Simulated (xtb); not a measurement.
**doublet C3H9Y+ at 3 levels**

We compute a comparison of 3 runs (GFN2-xTB, GFN0-xTB, GFN1-xTB) of doublet C3H9Y+. 

Program for the calculation: xtb 6.7.1.

2 further runs of the same task are left out: 1 that didn't finish, 1 set aside as unsound or not needed.

### Step 1. Starting point

C3H9Y+: 13 atoms, total charge +1, spin state doublet. SMILES of the parent species: `[CH3][Y]([CH3])[CH3]`. Geometry: a GFN2-xTB relaxation, a rough one for these elements and not checked as a minimum. That shape belongs to the parent species and isn't relaxed for this state.

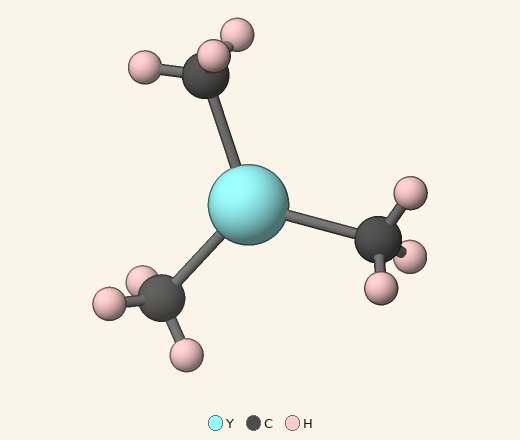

The structure, seen from a chosen angle (yttrium light teal, carbon dark grey, hydrogen pink).

### Step 2. Energy and gradient at GFN2-xTB (run 1)

The input, input.inp:

```
$chrg 1
$spin 1
$end
```

The input, coord:

```
$coord angs
    -0.0056200     0.0052300    -0.0219800  Y
     2.4027500    -0.0098300    -0.0149600  C
     2.8240900    -1.0176700    -0.0697900  H
     2.8100800     0.4500800     0.8928800  H
     2.8227500     0.5505000    -0.8581300  H
    -1.1993800     2.0944900    -0.0041600  C
    -1.7799500     2.2216700     0.9167600  H
    -1.9138300     2.1704500    -0.8316400  H
    -0.5391000     2.9629400    -0.0799800  H
    -1.2053300    -2.0846900     0.0110700  C
    -2.2901600    -1.9532300    -0.0281600  H
    -0.9908700    -2.6589200     0.9200000  H
    -0.9354300    -2.7310100    -0.8319100  H
$end
```

Run with:

```console
$ xtb coord --gfn 2 --grad -I input.inp > run.log
```

What it wrote:

```text
* xtb version 6.7.1
[...]
          :  # basis functions                  31          :
[...]
          :  # electrons                        23          :
[...]
          :  Hamiltonian                  GFN2-xTB          :
[...]
          :  net charge                          1          :
          :  unpaired electrons                  1          :
[...]
   *** convergence criteria satisfied after 85 iterations ***
[...]
         ::                     SUMMARY                     ::
         :::::::::::::::::::::::::::::::::::::::::::::::::::::
         :: total energy             -11.694529441168 Eh    ::
         :: gradient norm              0.033508015480 Eh/a0 ::
         :: HOMO-LUMO gap              0.782569849311 eV    ::
         ::.................................................::
         :: SCC energy               -11.846281303718 Eh    ::
         :: -> isotropic ES            0.081359427796 Eh    ::
         :: -> anisotropic ES         -0.010074096180 Eh    ::
         :: -> anisotropic XC          0.012365929209 Eh    ::
         :: -> dispersion             -0.004231870506 Eh    ::
         :: repulsion energy           0.151751862550 Eh    ::
         :: add. restraining           0.000000000000 Eh    ::
         :: total charge               1.000000000224 e     ::
         :::::::::::::::::::::::::::::::::::::::::::::::::::::
[...]
        12        1.4980           -0.5429934             -14.7756 (HOMO)
        13        0.0000           -0.5142345             -13.9930 (LUMO)
[...]
     #   Z          covCN         q      C6AA      α(0)
     1  39 Y        2.361     0.570   312.096    39.892
     2   6 C        3.550    -0.188    25.361     7.362
     3   1 H        0.926     0.112     1.680     2.027
     4   1 H        0.927     0.110     1.699     2.039
     5   1 H        0.926     0.110     1.697     2.037
     6   6 C        3.551    -0.188    25.359     7.360
     7   1 H        0.927     0.110     1.700     2.039
     8   1 H        0.927     0.110     1.696     2.037
     9   1 H        0.927     0.112     1.680     2.027
    10   6 C        3.550    -0.188    25.356     7.361
    11   1 H        0.926     0.112     1.680     2.027
    12   1 H        0.927     0.110     1.699     2.038
    13   1 H        0.926     0.110     1.696     2.036
[...]
          | TOTAL ENERGY              -11.694529441168 Eh   |
          | GRADIENT NORM               0.033508015480 Eh/α |
          | HOMO-LUMO GAP               0.782569849311 eV   |
           -------------------------------------------------
[...]
```

Standard error:

```text
normal termination of xtb
```

Run time: 0.05 s. Hardware: 1 thread of Intel Xeon Platinum 8488C (Sapphire Rapids), shared host.

### Step 3. Energy and forces at GFN0-xTB (run 2)

The input, geom.xyz:

```xyz
13

Y     -0.00562000     0.00523000    -0.02198000
C      2.40275000    -0.00983000    -0.01496000
H      2.82409000    -1.01767000    -0.06979000
H      2.81008000     0.45008000     0.89288000
H      2.82275000     0.55050000    -0.85813000
C     -1.19938000     2.09449000    -0.00416000
H     -1.77995000     2.22167000     0.91676000
H     -1.91383000     2.17045000    -0.83164000
H     -0.53910000     2.96294000    -0.07998000
C     -1.20533000    -2.08469000     0.01107000
H     -2.29016000    -1.95323000    -0.02816000
H     -0.99087000    -2.65892000     0.92000000
H     -0.93543000    -2.73101000    -0.83191000
```

Run with:

```console
$ xtb geom.xyz --chrg 1 -u 1 --gfn 0 --grad -P 1 > xtb.out 2> xtb.err
```

What it wrote:

```text
* xtb version 6.7.1
[...]
          :  # basis functions                  40          :
[...]
          :  # electrons                        23          :
[...]
 Zeroth order Hamiltonian       ...        0 min,  0.000 sec ( 12.141%)
[...]
         ::                     SUMMARY                     ::
         :::::::::::::::::::::::::::::::::::::::::::::::::::::
         :: total energy             -10.762989838698 Eh    ::
         :: gradient norm              0.040944803686 Eh/a0 ::
         :: HOMO-LUMO gap              2.705561747418 eV    ::
         ::.................................................::
         :: H0 energy                -12.143374051518 Eh    ::
         :: repulsion energy           0.171862303383 Eh    ::
         :: electrostat energy         1.210442047611 Eh    ::
         :: -> Gsolv                   0.000000000000 Eh    ::
         ::    -> Gsasa                0.000000000000 Eh    ::
         ::    -> Gshift               0.000000000000 Eh    ::
         :: dispersion energy         -0.001920138175 Eh    ::
         :: short-range corr.          0.000000000000 Eh    ::
         :: add. restraining           0.000000000000 Eh    ::
         :: total charge               1.000000000000 e     ::
         :::::::::::::::::::::::::::::::::::::::::::::::::::::
[...]
        12        1.4773           -0.4087888             -11.1237 (HOMO)
        13                         -0.3093612              -8.4181 (LUMO)
[...]
     #   Z          covCN         q      C6AA      α(0)
     1  39 Y        2.361     0.837   245.642    36.543
     2   6 C        3.550    -0.687    44.338     9.817
     3   1 H        0.926     0.249     0.883     1.469
     4   1 H        0.927     0.246     0.892     1.477
     5   1 H        0.926     0.247     0.890     1.475
     6   6 C        3.551    -0.688    44.388     9.822
     7   1 H        0.927     0.246     0.891     1.476
     8   1 H        0.927     0.247     0.888     1.474
     9   1 H        0.927     0.249     0.882     1.468
    10   6 C        3.550    -0.687    44.343     9.818
    11   1 H        0.926     0.249     0.882     1.469
    12   1 H        0.927     0.246     0.893     1.477
    13   1 H        0.926     0.247     0.889     1.474
[...]
          | TOTAL ENERGY              -10.762989838698 Eh   |
          | GRADIENT NORM               0.040944803686 Eh/α |
          | HOMO-LUMO GAP               2.705561747418 eV   |
           -------------------------------------------------
[...]
```

Standard error:

```text
normal termination of xtb
```

Run time: 0.034 s. Hardware: 1 thread of Intel Xeon Platinum 8488C (Sapphire Rapids), shared host.

### Step 4. Energy and forces at GFN1-xTB (run 3)

The input, in.coord:

```
$coord angs
    -0.0056200     0.0052300    -0.0219800  Y
     2.4027500    -0.0098300    -0.0149600  C
     2.8240900    -1.0176700    -0.0697900  H
     2.8100800     0.4500800     0.8928800  H
     2.8227500     0.5505000    -0.8581300  H
    -1.1993800     2.0944900    -0.0041600  C
    -1.7799500     2.2216700     0.9167600  H
    -1.9138300     2.1704500    -0.8316400  H
    -0.5391000     2.9629400    -0.0799800  H
    -1.2053300    -2.0846900     0.0110700  C
    -2.2901600    -1.9532300    -0.0281600  H
    -0.9908700    -2.6589200     0.9200000  H
    -0.9354300    -2.7310100    -0.8319100  H
$end
```

Run with:

```console
$ xtb in.coord --gfn 1 --chrg 1 -u 1 --grad > in.out
```

What it wrote:

```text
* xtb version 6.7.1
[...]
          :  # basis functions                  40          :
[...]
          :  # electrons                        23          :
[...]
          :  Hamiltonian                  GFN1-xTB          :
[...]
          :  net charge                          1          :
          :  unpaired electrons                  1          :
[...]
   *** convergence criteria satisfied after 23 iterations ***
[...]
         ::                     SUMMARY                     ::
         :::::::::::::::::::::::::::::::::::::::::::::::::::::
         :: total energy             -11.626312928836 Eh    ::
         :: gradient norm              0.014175345820 Eh/a0 ::
         :: HOMO-LUMO gap              1.937921462499 eV    ::
         ::.................................................::
         :: SCC energy               -11.774183706644 Eh    ::
         :: -> electrostatic           0.119293410888 Eh    ::
         :: repulsion energy           0.151035071677 Eh    ::
         :: dispersion energy         -0.003164293869 Eh    ::
         :: halogen bond corr.         0.000000000000 Eh    ::
         :: add. restraining           0.000000000000 Eh    ::
         :: total charge               1.000000000000 e     ::
         :::::::::::::::::::::::::::::::::::::::::::::::::::::
[...]
        12        1.4981           -0.5694732             -15.4962 (HOMO)
        13                         -0.4982559             -13.5582 (LUMO)
[...]
     #   Z sym  total        # sym  WBO       # sym  WBO       # sym  WBO
 ---------------------------------------------------------------------------
     1  39 Y    2.678 --     6 C    0.718     2 C    0.717    10 C    0.716
     2   6 C    3.605 --     3 H    0.931     5 H    0.922     4 H    0.920
                             1 Y    0.717
     3   1 H    0.980 --     2 C    0.931
     4   1 H    0.981 --     2 C    0.920
     5   1 H    0.981 --     2 C    0.922
     6   6 C    3.605 --     9 H    0.930     8 H    0.922     7 H    0.919
                             1 Y    0.718
     7   1 H    0.981 --     6 C    0.919
     8   1 H    0.981 --     6 C    0.922
     9   1 H    0.980 --     6 C    0.930
    10   6 C    3.604 --    11 H    0.930    13 H    0.922    12 H    0.920
                             1 Y    0.716
[...]
          | TOTAL ENERGY              -11.626312928836 Eh   |
          | GRADIENT NORM               0.014175345820 Eh/α |
          | HOMO-LUMO GAP               1.937921462499 eV   |
           -------------------------------------------------
[...]
```

Standard error:

```text
normal termination of xtb
```

Run time: 0.038 s. Hardware: 1 thread of Intel Xeon Platinum 8488C (Sapphire Rapids), shared host.

### Step 5. Overview of the runs

```
run     level  energy (Eh)  HOMO energy (eV)  LUMO energy (eV)  dispersion energy (kJ/mol)  wall time
  1  GFN2-xTB   -11.694529            -14.78            -13.99                      -11.11     0.05 s
  2  GFN0-xTB   -10.762990            -11.12             -8.42                       -5.04    0.034 s
  3  GFN1-xTB   -11.626313            -15.50            -13.56                       -8.31    0.038 s
```

### Step 6. Summary of results

```
                          quantity         value
               run 3: total energy  -11.62631 Eh
run 3: HOMO energy (partly filled)     -15.50 eV
                run 3: LUMO energy     -13.56 eV
          run 3: dispersion energy  -8.31 kJ/mol
   run 3: largest force on an atom    0.223 eV/Å
```

Force-field and semi-empirical energies have zeros of their own, so their totals don't compare. All runs together took 0.12 s, the longest 0.05 s.
